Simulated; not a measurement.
Molecular dynamics, with input and output: C$_{6}$H$_{12}$Cl$_{4}$Si$_{4}$ (part 1 of 2)

The run: molecular dynamics of C$_{6}$H$_{12}$Cl$_{4}$Si$_{4}$, SMILES Cl[Si@]12C[Si@]3(Cl)C[Si@](Cl)(C1)C[Si@](Cl)(C2)C3. Method and program: HF/def2-mTZVP, RHF.

The geometry comes from this level: GFN2-xTB. Figures and captions count atoms from 1; the log counts them from 0 in places.

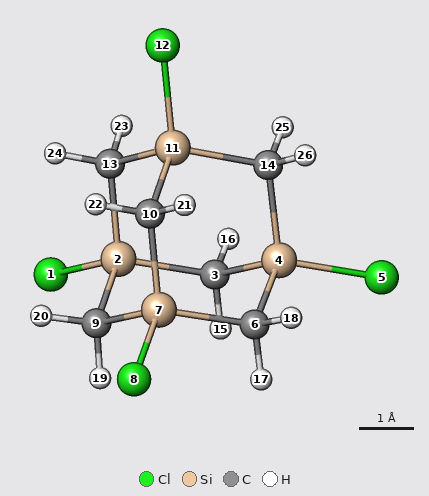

Figure 1. The starting structure (ball-and-stick view, seen at a tilt; atoms are numbered from 1 in the order of the input).

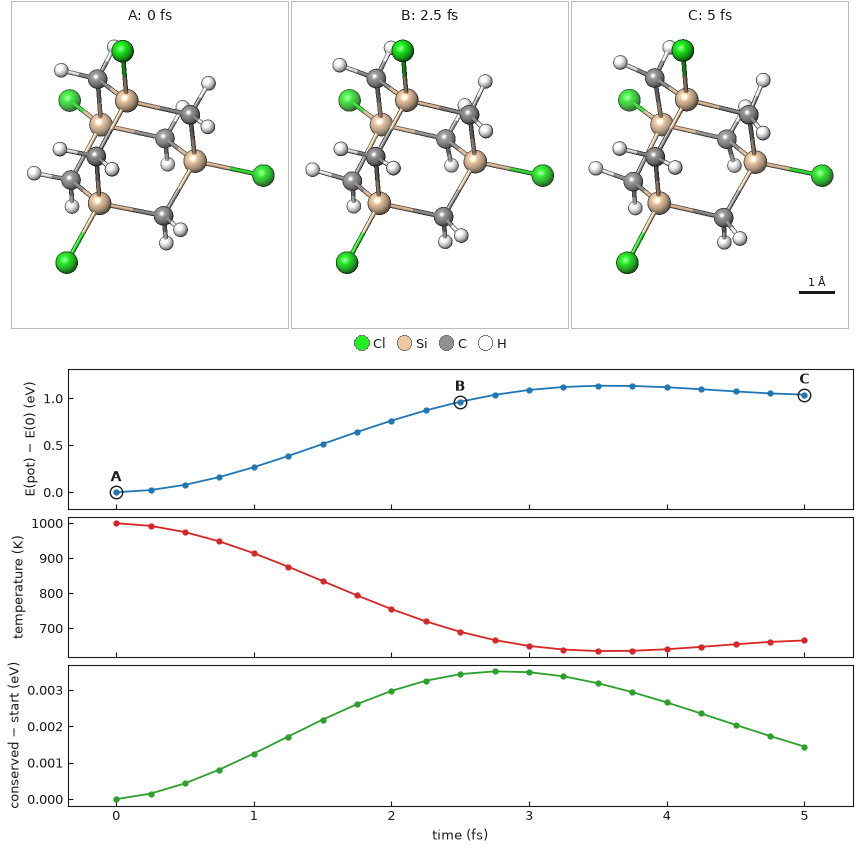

Figure 2. Frames of the molecular dynamics (ball-and-stick, seen at a tilt) above the curves, on which the letters mark them. The trajectory kept here has 21 frames over 5 fs. The temperature starts at 1000 K, ranges from 635 to 1000 K and averages 653 K over the second half. The potential energy ends 1.041 eV above its first value. The conserved quantity stays within 0.0035 eV. After an unweighted best fit of the last frame on the first, the root-mean-square displacement is 0.13 Å, and H18 has moved furthest (0.25 Å).

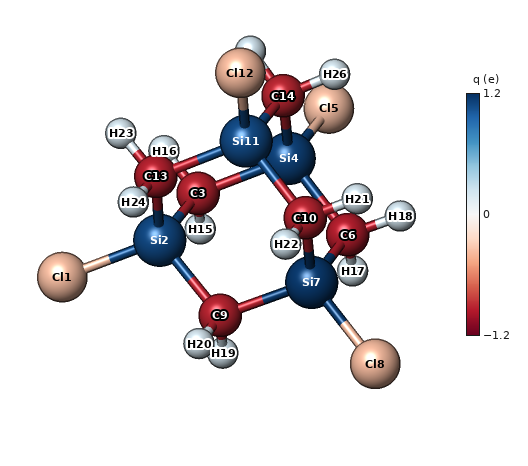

Figure 3. Mulliken charges, as the colour of each atom (ball-and-stick view, seen at a tilt; atoms are numbered from 1 in the order of the input). By element: Cl −0.37 to −0.35, Si +1.08 to +1.15, C −0.93 to −0.90 and H +0.20 to +0.23 e.

The input and output of the run follow.

## Input
```yaml
crystal:
  periodic: [false, false, false]
  atoms:
    - {symbol: Cl, position_ang: [-3.958350, 0.104350, 0.009330]}
    - {symbol: Si, position_ang: [-1.922420, 0.050410, 0.004260]}
    - {symbol: C, position_ang: [-1.217650, 1.720010, -0.573960]}
    - {symbol: Si, position_ang: [0.684520, 1.698540, -0.586800]}
    - {symbol: Cl, position_ang: [1.409200, 3.497440, -1.208930]}
    - {symbol: C, position_ang: [1.266940, 0.311990, -1.751750]}
    - {symbol: Si, position_ang: [0.602260, -1.381130, -1.194740]}
    - {symbol: Cl, position_ang: [1.239530, -2.844260, -2.460270]}
    - {symbol: C, position_ang: [-1.298580, -1.308930, -1.171240]}
    - {symbol: C, position_ang: [1.218140, -1.720050, 0.572930]}
    - {symbol: Si, position_ang: [0.635310, -0.367820, 1.777430]}
    - {symbol: Cl, position_ang: [1.308570, -0.757280, 3.659720]}
    - {symbol: C, position_ang: [-1.265970, -0.312810, 1.752480]}
    - {symbol: C, position_ang: [1.297410, 1.309620, 1.171540]}
    - {symbol: H, position_ang: [-1.591910, 1.954950, -1.568760]}
    - {symbol: H, position_ang: [-1.574370, 2.517640, 0.075150]}
    - {symbol: H, position_ang: [0.940640, 0.521650, -2.768830]}
    - {symbol: H, position_ang: [2.354740, 0.289490, -1.785690]}
    - {symbol: H, position_ang: [-1.674800, -1.129820, -2.176870]}
    - {symbol: H, position_ang: [-1.701880, -2.273770, -0.869010]}
    - {symbol: H, position_ang: [2.305040, -1.779710, 0.581360]}
    - {symbol: H, position_ang: [0.863020, -2.692720, 0.908640]}
    - {symbol: H, position_ang: [-1.623920, 0.444610, 2.447490]}
    - {symbol: H, position_ang: [-1.668150, -1.259180, 2.109540]}
    - {symbol: H, position_ang: [0.986940, 2.098240, 1.854580]}
    - {symbol: H, position_ang: [2.385750, 1.308560, 1.192410]}
basis:
  gaussian:
    orbitals: def2-mTZVP
hamiltonian:
  xc: hf
md:
  timestep: 0.25 fs
  n_steps: 20
  ensemble: nvt_nose_hoover
  temperature: 1000
  initial_velocities: maxwell_boltzmann
  seed: 61
```

Run as:
```bash
dft run input.yaml --threads 8 --pin off --max-ram 17400MiB --events-out events.jsonl --progress --plain --runs-dir runs
```

## What the program printed
```
Functional definition: HF
  name "HF"
  exchange = exact_x
  correlation = 0
3266 factors; integrals over basis functions are off by at most 5.8e-4 eV
mean field evaluation 1: about -87840.3429 eV, gradient 5.6e1 eV
mean field evaluation 2: about -87840.6743 eV, gradient 5.6e1 eV
mean field evaluation 4: about -87849.1437 eV, gradient 5.4e0 eV
mean field evaluation 8: about -87849.2630 eV, gradient 2.6e-1 eV
mean field -87849.26340277 eV, -3228.4008836823 hartree, gradient 2.7e-5 eV, S^2 0.000000; 0 other end points of the search recorded, 0 dependent functions left out
the calculation of the forces begins
reference -87849.26340277 eV, -3228.4008836823 hartree; 86, 86 occupied and 240, 240 virtual orbitals, 3266 factors
md step     0: t =     0.00 fs  T =  1000.0 K  F+E_penalty+E_count = -87849.26340277 eV  E_kin = 3.102240 eV  conserved = -87846.16116279 eV  (34 SCF iters)
these checks for a lower state are left out or cut short: starts, cluster_reference, orbital_swaps, neighbouring_geometries, increment
3266 factors; integrals over basis functions are off by at most 5.8e-4 eV
mean field evaluation 16: about -87849.2399 eV, gradient 1.7e-3 eV
mean field -87849.23988041 eV, -3228.4000192514 hartree, gradient 4.7e-5 eV, S^2 0.000000; 0 other end points of the search recorded, 0 dependent functions left out
[... from here on the field's lines of each further geometry are left out, up to the last ...]
md step     1: t =     0.25 fs  T =   992.5 K  F+E_penalty+E_count = -87849.23988041 eV  E_kin = 3.078870 eV  conserved = -87846.16101027 eV  (34 SCF iters)
md step     2: t =     0.50 fs  T =   974.7 K  F+E_penalty+E_count = -87849.18447979 eV  E_kin = 3.023752 eV  conserved = -87846.16072845 eV  (34 SCF iters)
md step     3: t =     0.75 fs  T =   948.1 K  F+E_penalty+E_count = -87849.10143164 eV  E_kin = 2.941083 eV  conserved = -87846.16035029 eV  (34 SCF iters)
md step     4: t =     1.00 fs  T =   914.4 K  F+E_penalty+E_count = -87848.99654680 eV  E_kin = 2.836642 eV  conserved = -87846.15990978 eV  (34 SCF iters)
md step     5: t =     1.25 fs  T =   875.9 K  F+E_penalty+E_count = -87848.87667479 eV  E_kin = 2.717244 eV  conserved = -87846.15944145 eV  (34 SCF iters)
md step     6: t =     1.50 fs  T =   834.9 K  F+E_penalty+E_count = -87848.74915534 eV  E_kin = 2.590198 eV  conserved = -87846.15897820 eV  (34 SCF iters)
md step     7: t =     1.75 fs  T =   793.9 K  F+E_penalty+E_count = -87848.62128626 eV  E_kin = 2.462771 eV  conserved = -87846.15855087 eV  (34 SCF iters)
md step     8: t =     2.00 fs  T =   754.8 K  F+E_penalty+E_count = -87848.49982503 eV  E_kin = 2.341694 eV  conserved = -87846.15818665 eV  (34 SCF iters)
md step     9: t =     2.25 fs  T =   719.7 K  F+E_penalty+E_count = -87848.39055041 eV  E_kin = 2.232725 eV  conserved = -87846.15790686 eV  (35 SCF iters)
md step    10: t =     2.50 fs  T =   689.9 K  F+E_penalty+E_count = -87848.29791512 eV  E_kin = 2.140304 eV  conserved = -87846.15772574 eV  (35 SCF iters)
md step    11: t =     2.75 fs  T =   666.4 K  F+E_penalty+E_count = -87848.22481534 eV  E_kin = 2.067321 eV  conserved = -87846.15764865 eV  (35 SCF iters)
md step    12: t =     3.00 fs  T =   649.5 K  F+E_penalty+E_count = -87848.17249699 eV  E_kin = 2.015025 eV  conserved = -87846.15767234 eV  (35 SCF iters)
md step    13: t =     3.25 fs  T =   639.2 K  F+E_penalty+E_count = -87848.14059896 eV  E_kin = 1.983068 eV  conserved = -87846.15778647 eV  (35 SCF iters)
md step    14: t =     3.50 fs  T =   634.9 K  F+E_penalty+E_count = -87848.12731366 eV  E_kin = 1.969657 eV  conserved = -87846.15797496 eV  (35 SCF iters)
md step    15: t =     3.75 fs  T =   635.6 K  F+E_penalty+E_count = -87848.12963461 eV  E_kin = 1.971805 eV  conserved = -87846.15821973 eV  (35 SCF iters)
md step    16: t =     4.00 fs  T =   640.1 K  F+E_penalty+E_count = -87848.14364633 eV  E_kin = 1.985615 eV  conserved = -87846.15850260 eV  (34 SCF iters)
md step    17: t =     4.25 fs  T =   646.8 K  F+E_penalty+E_count = -87848.16482079 eV  E_kin = 2.006575 eV  conserved = -87846.15880720 eV  (34 SCF iters)
md step    18: t =     4.50 fs  T =   654.3 K  F+E_penalty+E_count = -87848.18829238 eV  E_kin = 2.029836 eV  conserved = -87846.15911927 eV  (34 SCF iters)
md step    19: t =     4.75 fs  T =   661.0 K  F+E_penalty+E_count = -87848.20910163 eV  E_kin = 2.050449 eV  conserved = -87846.15942605 eV  (35 SCF iters)
the calculation of the forces begins
reference -87848.22241523 eV, -3228.3626280960 hartree; 86, 86 occupied and 240, 240 virtual orbitals, 3266 factors
3266 factors; integrals over basis functions are off by at most 6.3e-4 eV
mean field -87848.22241523 eV, -3228.3626280960 hartree, gradient 5.0e-5 eV, S^2 0.000000; 1 other end points of the search recorded, 0 dependent functions left out
the calculation of the forces begins
reference -87848.22241523 eV, -3228.3626280960 hartree; 86, 86 occupied and 240, 240 virtual orbitals, 3266 factors
md step    20: t =     5.00 fs  T =   665.2 K  F+E_penalty+E_count = -87848.22241523 eV  E_kin = 2.063593 eV  conserved = -87846.15971558 eV  (35 SCF iters)
Total energy: -87848.22241523 eV, -3228.3626280960 hartree
Atom 0 at    -3.935150     0.087878     0.032569 Å, force    -0.945739     0.083683    -0.174522 eV/Å
Atom 1 at    -1.905823     0.076639     0.009622 Å, force     1.609428    -0.697123    -0.844780 eV/Å
Atom 2 at    -1.162616     1.756251    -0.586913 Å, force    -0.426534     0.091930     1.044022 eV/Å
Atom 3 at     0.700150     1.699377    -0.612253 Å, force    -0.037228    -2.004336     1.275422 eV/Å
Atom 4 at     1.385015     3.470292    -1.214727 Å, force     0.747564     1.674882    -0.496648 eV/Å
Atom 5 at     1.257460     0.318676    -1.813548 Å, force     1.089403    -0.534230     0.175433 eV/Å
Atom 6 at     0.596532    -1.390209    -1.186836 Å, force     1.013505     1.141670     0.358554 eV/Å
Atom 7 at     1.242372    -2.823316    -2.472382 Å, force     0.360467    -0.823819    -0.675587 eV/Å
Atom 8 at    -1.215105    -1.275725    -1.200035 Å, force    -2.655955    -0.318956     1.679140 eV/Å
Atom 9 at     1.198499    -1.745944     0.558509 Å, force    -0.356547     1.476956     0.860444 eV/Å
Atom 10 at     0.598460    -0.349351     1.796729 Å, force    -0.670060    -1.254963    -1.487691 eV/Å
Atom 11 at     1.300485    -0.746291     3.676053 Å, force     0.224532    -0.118966     0.622621 eV/Å
Atom 12 at    -1.325577    -0.372129     1.776471 Å, force     0.011676     0.647671     0.537395 eV/Å
Atom 13 at     1.291653     1.268070     1.182024 Å, force     0.183819    -0.487307    -1.075573 eV/Å
Atom 14 at    -1.439995     2.095898    -1.588220 Å, force    -0.563920    -0.385512     0.351263 eV/Å
Atom 15 at    -1.457679     2.549057     0.136335 Å, force     0.153458    -0.467721    -0.698791 eV/Å
Atom 16 at     0.814686     0.524466    -2.791281 Å, force    -0.071785    -0.075349     0.213700 eV/Å
Atom 17 at     2.376206     0.246290    -2.042526 Å, force    -1.665575     0.311128     0.736381 eV/Å
Atom 18 at    -1.581209    -1.070451    -2.203660 Å, force    -0.141084    -0.334987     0.131300 eV/Å
Atom 19 at    -1.733267    -2.194128    -0.749115 Å, force     0.943623     1.039810    -1.255579 eV/Å
Atom 20 at     2.281997    -1.665379     0.600503 Å, force     0.005977    -0.426371    -0.057611 eV/Å
Atom 21 at     0.876940    -2.709652     0.934724 Å, force     0.169453    -0.106064    -0.167816 eV/Å
Atom 22 at    -1.827724     0.401989     2.367200 Å, force     0.755558     0.311503     0.096440 eV/Å
Atom 23 at    -1.707545    -1.256369     2.337829 Å, force     0.317996     0.221664    -1.404969 eV/Å
Atom 24 at     0.993540     1.931445     1.996305 Å, force     0.675122     0.617630    -0.632574 eV/Å
Atom 25 at     2.388018     1.145342     1.036775 Å, force    -0.727155     0.417177     0.890025 eV/Å
Dipole moment:    -0.074156     0.143859     0.048381 e Å
```

## Trajectory as extended XYZ (Å, eV, eV/Å), 8 of the 21 frames kept, from step=0 to step=20
```
26
Properties=species:S:1:pos:R:3:forces:R:3 step=0 time_fs=0.0 energy=-87849.26340 temperature=1000.0
Cl   -3.9583    0.1043    0.0093   -0.8549   0.0221   0.0014
Si   -1.9224    0.0504    0.0043    1.2631  -0.0345  -0.0024
C    -1.2176    1.7200   -0.5740    0.1872  -0.2618   0.0878
Si    0.6845    1.6985   -0.5868   -0.4502  -1.1162   0.3849
Cl    1.4092    3.4974   -1.2089    0.3040   0.7540  -0.2597
C     1.2669    0.3120   -1.7517   -0.1958  -0.0476   0.2657
Si    0.6023   -1.3811   -1.1947   -0.3915   0.9066   0.7846
Cl    1.2395   -2.8443   -2.4603    0.2675  -0.6124  -0.5298
C    -1.2986   -1.3089   -1.1712    0.1979   0.2006   0.1803
C     1.2181   -1.7201    0.5729   -0.1887   0.2612  -0.0853
Si    0.6353   -0.3678    1.7774   -0.4137   0.2444  -1.1698
Cl    1.3086   -0.7573    3.6597    0.2824  -0.1637   0.7900
C    -1.2660   -0.3128    1.7525    0.1931   0.0477  -0.2684
C     1.2974    1.3096    1.1715   -0.1969  -0.1977  -0.1781
H    -1.5919    1.9549   -1.5688    0.0487  -0.0595   0.0498
H    -1.5744    2.5176    0.0751    0.0477  -0.0776  -0.0026
H     0.9406    0.5216   -2.7688   -0.0267  -0.0160   0.0858
H     2.3547    0.2895   -1.7857   -0.0752  -0.0085   0.0532
H    -1.6748   -1.1298   -2.1769    0.0522   0.0328   0.0683
H    -1.7019   -2.2738   -0.8690    0.0525   0.0715   0.0251
H     2.3050   -1.7797    0.5814   -0.0742   0.0532  -0.0185
H     0.8630   -2.6927    0.9086   -0.0241   0.0834  -0.0279
H    -1.6239    0.4446    2.4475    0.0507  -0.0140  -0.0762
H    -1.6682   -1.2592    2.1095    0.0503   0.0395  -0.0650
H     0.9869    2.0982    1.8546   -0.0300  -0.0641  -0.0573
H     2.3857    1.3086    1.1924   -0.0755  -0.0432  -0.0358
```

Cost: the run behind this (26 atoms in its input) took 4.9 min of wall time on 8 threads of Arm Neoverse V1. The host was shared with other jobs. The program was a development build.
